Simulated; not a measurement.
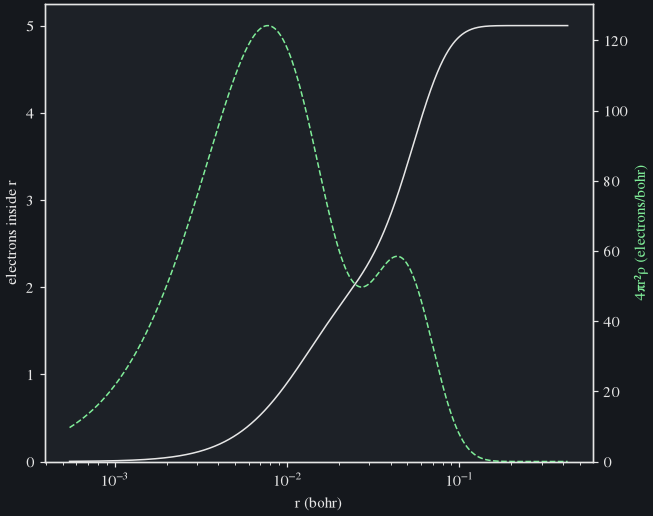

System: U⁸⁷⁺ (Z = 92, 5 electrons), configuration [He] 2s2 2p1 (high spin). Theory: scalar-relativistic Kohn-Sham, PBEsol, spin-polarised, spherical densities, point nucleus (computed with the in-house radial solver).

The plot shows the number of electrons inside radius r (solid) and the radial density 4πr²ρ (dashed).

Describe it and give its main numbers.

Answer. The count levels off at 5 electrons. Half of them lie within 0.0340 bohr, 90 % within 0.0760 bohr and 99 % within 0.115 bohr. The radial density has a minimum at 0.0271 bohr, where the count stands at 2.1; this parts the shells that the density resolves.

Time and hardware: the run behind this took 0.08 s of wall time on one thread (processor not recorded).
